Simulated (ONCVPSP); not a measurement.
**Run report: Pd, pseudopotential generation**

Palladium (Pd, Z = 46), core [Ar] 3d10, reference valence 4s2 4p6 4d10, valence charge 18. Computed at this level: ONCV potential, PBEsol, scalar-relativistic, made with ONCVPSP 4.0.1.

### Input
```
# ATOM AND REFERENCE CONFIGURATION
# atsym  z   nc   nv     iexc    psfile
  Pd 46.00    6    3  -116133      upf
#
#   n    l    f
    1    0    2.00
    2    0    2.00
    2    1    6.00
    3    0    2.00
    3    1    6.00
    3    2   10.00
    4    0    2.00
    4    1    6.00
    4    2   10.00
#
# PSEUDOPOTENTIAL AND OPTIMIZATION
# lmax
    2
#
#   l,   rc,      ep,       ncon, nbas, qcut
    0    1.35    0.00    4    8    9.00
    1    1.65    0.00    4    9    9.80
    2    2.00    0.00    3    7    7.00
#
# LOCAL POTENTIAL
# lloc, lpopt,  rc(5),   dvloc0
    4    5    1.00   -1.00
#
# VANDERBILT-KLEINMAN-BYLANDER PROJECTORs
# l, nproj, debl
    0    2    1.40
    1    1    1.00
    2    2    3.00
#
# MODEL CORE CHARGE
# icmod, fcfact, rcfact
    0    0.00    0.00
#
# LOG DERIVATIVE ANALYSIS
# epsh1, epsh2, depsh
   -5.00    5.00    0.04
#
# OUTPUT GRID
# rlmax, drl
    6.00    0.01
#
# TEST CONFIGURATIONS
# ncnf
    4
# nvcnf
#   n    l    f
    3
    4    0    2.00
    4    1    6.00
    4    2    9.00
#
    3
    4    0    2.00
    4    1    6.00
    4    2    8.00
#
    3
    4    0    2.00
    4    1    6.00
    4    2    7.00
#
    3
    4    0    2.00
    4    1    6.00
    4    2    6.00
#
```

Hardware: 1 CPU thread, shared host.

Launched with:
```bash
oncvpsp.x < Pd.dat > Pd.out
```

### The program's output (extracts)
```
ONCVPSP  (Optimized Norm-Conservinng Vanderbilt PSeudopotential)
scalar-relativistic version 4.0.1

#   n    l    f        energy (Ha)
    1    0    2.00    -8.8759055E+02
    2    0    2.00    -1.2959549E+02
    2    1    6.00    -1.1621035E+02
    3    0    2.00    -2.3353063E+01
    3    1    6.00    -1.8954168E+01
    3    2   10.00    -1.1961861E+01
    4    0    2.00    -3.1328104E+00
    4    1    6.00    -1.8794005E+00
    4    2   10.00    -1.4885561E-01

Reference configufation results
  iterations    34
  all-electron total energy (Ha)   -5.04343219D+03

Begin loop to  construct optimized pseudo wave functions
and semi-local pseudopoentials for all angular momenta

WARNING wellstate: negative energy specified for n= 5 l=  0
WARNING scattering state with energy  0.25000000
WARNING will be used for the first projector

   Wellstate for l =  0  n =  6
     eigenvalue =   0.2500
     asymptotic potential =   0.7500
     half-point radius =  8.5238

Calculating optimized projector #   1

 for l=   0

    Fraction of norm inside rc  0.888764
    Optimizing pswf for qcut=   8.99 a_B^-1,  ecut=  40.39 Ha
    Residual kinetic energy error=  8.25D-06 Ha

    Energy error per electron        Cutoff
         Ha          eV             Ha
         0.01000     0.27211       24.75
         0.00100     0.02721       30.88
         0.00010     0.00272       35.61
         0.00001     0.00027       40.01

Calculating optimized projector #   2

 for l=   0

    Fraction of norm inside rc  0.017579
    Optimizing pswf for qcut=   8.99 a_B^-1,  ecut=  40.39 Ha
    Residual kinetic energy error=  1.97D-06 Ha

    Energy error per electron        Cutoff
         Ha          eV             Ha
         0.01000     0.27211       15.71
         0.00100     0.02721       25.15
         0.00010     0.00272       31.94
         0.00001     0.00027       37.02

Calculating optimized projector #   1

 for l=   1

    Fraction of norm inside rc  0.929988
    Optimizing pswf for qcut=   9.81 a_B^-1,  ecut=  48.13 Ha
    Residual kinetic energy error=  6.51D-09 Ha

    Energy error per electron        Cutoff
         Ha          eV             Ha
         0.01000     0.27211       13.52
         0.00100     0.02721       16.99
         0.00010     0.00272       26.34
         0.00001     0.00027       34.63

   Wellstate for l =  2  n =  6
     eigenvalue =   2.8511
     asymptotic potential =   3.3511
     half-point radius =  3.3149

Calculating optimized projector #   1

 for l=   2

    Fraction of norm inside rc  0.767767
    Optimizing pswf for qcut=   7.00 a_B^-1,  ecut=  24.47 Ha
    Residual kinetic energy error=  7.07D-06 Ha

    Energy error per electron        Cutoff
         Ha          eV             Ha
         0.01000     0.27211       15.61
         0.00100     0.02721       18.97
         0.00010     0.00272       21.71
         0.00001     0.00027       24.10

Calculating optimized projector #   2

 for l=   2

    Fraction of norm inside rc  0.224637
    Optimizing pswf for qcut=   7.00 a_B^-1,  ecut=  24.47 Ha
    Residual kinetic energy error=  9.95D-05 Ha

    Energy error per electron        Cutoff
         Ha          eV             Ha
         0.01000     0.27211       18.17
         0.00100     0.02721       21.59
         0.00010     0.00272       24.46
         0.00001     0.00027       60.61

Construct Vanderbilt / Kleinmman-Bylander projectors

B matrix Hermiticity error, ll=   0
   1   2   -2.8113E-04

  Orthonormal projector coefficients  1.9108E+01  2.5046E+00

B matrix Hermiticity error, ll=   2
   1   2   -2.9016E-04

  Orthonormal projector coefficients  7.8798E+00 -1.2088E+00

Pseudoatom total energy -126.473285

Diagnostic tests using Vanderbilt-Kleinman-Bylander pseudopotentials
  1 or more projectors used as specified by nproj input data

   l    rcore       rmatch      e in        delta e   norm test  slope test

   0   1.3516130   1.3926509  -3.1328104  -0.0000031   1.0001976   1.0001988
   0   1.3516130   1.3926509   0.2500000   0.0000371   1.0004555   1.0004555

   1   1.6564705   1.7067645  -1.8794005  -0.0000013   0.9999975   0.9999981

   2   2.0059453   2.0668502  -0.1488556  -0.0000252   1.0000432   0.9999913
   2   2.0059453   2.0668502   2.8511444  -0.0000507   1.0001317   1.0001317

 Testing for bound ghosts
   n   l    E NL Schr. Eq   E Basis Diag.   E Cutoff

   1   0       -3.132814       -3.132809    144.32

   2   1       -1.879402       -1.879399    110.91

   3   2       -0.148881       -0.147612     64.24

 Testing for highly-localized positive-energy ghosts
       l    <radius>/rc     E Basis Diag.   E Cutoff

       0        0.467995        8.088788    144.32  WARNING - GHOST(+)

Test configuration 0

   n   l     f        eae           eps        diff
   1   0  2.0000 -887.59054673
   2   0  2.0000 -129.59548749
   2   1  6.0000 -116.21034988
   3   0  2.0000  -23.35306270
   3   1  6.0000  -18.95416847
   3   2 10.0000  -11.96186137
   4   0  2.0000   -3.13281044   -3.13281357   -3.14D-06
   4   1  6.0000   -1.87940045   -1.87940172   -1.27D-06
   4   2 10.0000   -0.14885561   -0.14888084   -2.52D-05

    Total energies and differences
      AE_ref= -5.04343219D+03  AE_tst= -5.04343219D+03  dif=  0.00D+00
      PS_ref= -1.26473285D+02  PS_tst= -1.26473285D+02  dif=  1.79D-12
      PSP excitation error= -1.79D-12

Test configuration 1

   n   l     f        eae           eps        diff
   1   0  2.0000 -888.00707260
   2   0  2.0000 -130.01410424
   2   1  6.0000 -116.62875534
   3   0  2.0000  -23.77212804
   3   1  6.0000  -19.37323492
   3   2 10.0000  -12.38100870
   4   0  2.0000   -3.54989003   -3.54920783    6.82D-04
   4   1  6.0000   -2.29351927   -2.29306995    4.49D-04
   4   2  9.0000   -0.53720942   -0.53701666    1.93D-04

    Total energies and differences
      AE_ref= -5.04343219D+03  AE_tst= -5.04309701D+03  dif=  3.35D-01
      PS_ref= -1.26473285D+02  PS_tst= -1.26138141D+02  dif=  3.35D-01
      PSP excitation error=  3.09D-05

Test configuration 2

   n   l     f        eae           eps        diff
   1   0  2.0000 -888.52351616
   2   0  2.0000 -130.53469542
   2   1  6.0000 -117.14904247
   3   0  2.0000  -24.29043766
   3   1  6.0000  -19.89154434
   3   2 10.0000  -12.89981102
   4   0  2.0000   -4.05659057   -4.05387781    2.71D-03
   4   1  6.0000   -2.79408141   -2.79222245    1.86D-03
   4   2  8.0000   -1.00399186   -1.00232309    1.67D-03

    Total energies and differences
      AE_ref= -5.04343219D+03  AE_tst= -5.04233197D+03  dif=  1.10D+00
      PS_ref= -1.26473285D+02  PS_tst= -1.25373819D+02  dif=  1.10D+00
      PSP excitation error=  7.56D-04

Test configuration 3

psatom: WARNING lschvkbb convergence error n,l,iter=   3   2   3
ea(ii),et,emin,emax -1.488808E-01 -1.637689E-01 -1.637689E-01 -1.637689E-01
run_config: WARNING for fully non-local PS atom, stg. 1
 WARNING no output for configuration 4

Test configuration 4

psatom: WARNING lschvkbb convergence error n,l,iter=   3   2   3
ea(ii),et,emin,emax -1.488808E-01 -1.637689E-01 -1.637689E-01 -1.637689E-01
run_config: WARNING for fully non-local PS atom, stg. 1
 WARNING no output for configuration 5
```

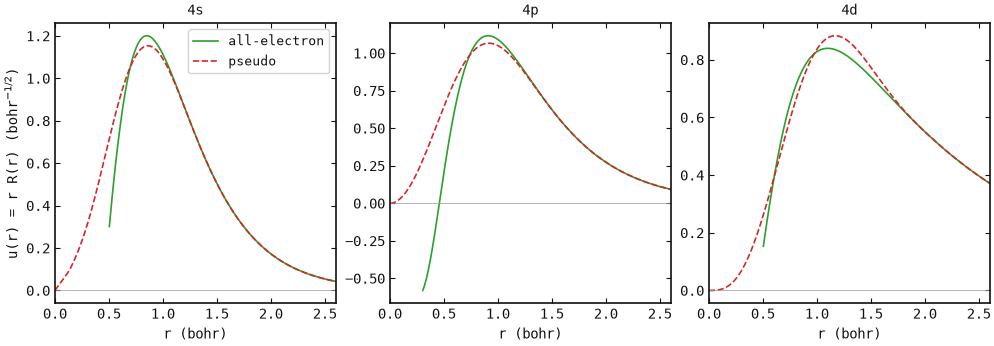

*All-electron valence functions (solid) with their pseudo partners (dashed). The innermost oscillations of some all-electron curves aren't drawn. Reference configuration 4s2 4p6 4d10.*

- Matching radii: 4s at 1.35 bohr; 4p at 1.65 bohr; 4d at 2.00 bohr. The curves merge smoothly, so the plot gives these only roughly.
- Nodes of the pseudo-waves: 4s has no node; 4p has no node; 4d has no node.
- Cutoffs needed: 31 Ha (loose) and 36 Ha (tight), as the cutoffs at which the residual kinetic energy of the hardest occupied pseudo-wave falls to 1 and 0.1 mHa per electron.

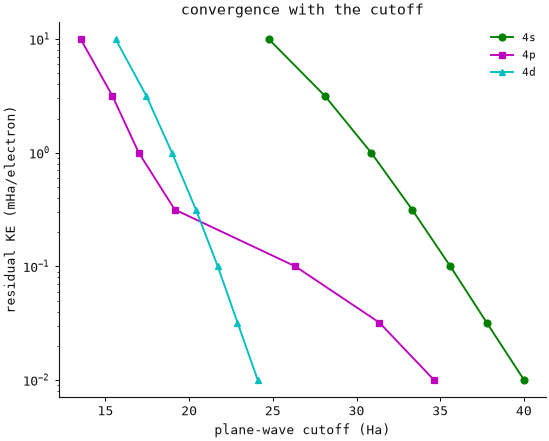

*Residual kinetic energy of the pseudo-waves (the first of each channel, and further valence shells) beyond the plane-wave cutoff, as the generator prints it.*

- Hardest wave at 1 mHa per electron: 4s, with rc = 1.35 bohr and qcut = 9 1/bohr. The optimisation minimises, but can't always remove, the kinetic energy above qcut²/2 = 40.5 Ha, and a larger rc would as a rule soften the wave at some cost in transferability.
- Cutoffs for 1 mHa per electron: 4s: 31 Ha; 4d: 19 Ha; 4p: 17 Ha.
- Cutoffs for the occupied states: 31 Ha for 1 mHa and 36 Ha for 0.1 mHa per electron. The first is set by 4s.

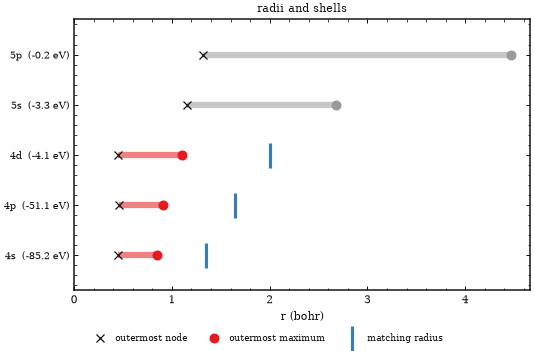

*Outer shells of the all-electron reference atom: each bar runs from the outermost node (or the nucleus) to the outermost maximum of u(r); the tick is the radius chosen for the pseudo-wave. Shells without a tick have no pseudo-wave of their own. Levels, nodes and maxima are from ld1.x, scalar-relativistic.*

- Radii against the shells: 4s: 1.35 bohr, outside the maximum; 4p: 1.65 bohr, outside the maximum; 4d: 2.00 bohr, outside the maximum.

### Results in brief

- outcome: generated
- cutoffs needed: 31 Ha and 36 Ha (the cutoffs at which the residual kinetic energy of the hardest occupied pseudo-wave falls to 1 and 0.1 mHa per electron)
- ghost test: no bound ghost flagged; GHOST(+) flagged for s at 220.1 eV
- configuration tests: 2 of 4 tests not solved
- largest excitation error among the tests solved: +21 meV (all-electron minus pseudo) for 4s2 4p6 4d8
- range over which the phases arctan(r R′/R) at the test radius agree within 0.05 rad (a looser test near the poles than one of phase shifts): s: over the whole range computed; p: up to about 0.4 Ha; d: over the whole range computed; f: not judged, local potential alone
- wall time: 3.2 s

### Remarks

Warnings of the program, in the generation or the tests: wellstate: negative energy specified for n= 5 l= 0; psatom: WARNING lschvkbb convergence error n,l,iter= 3 2 3.
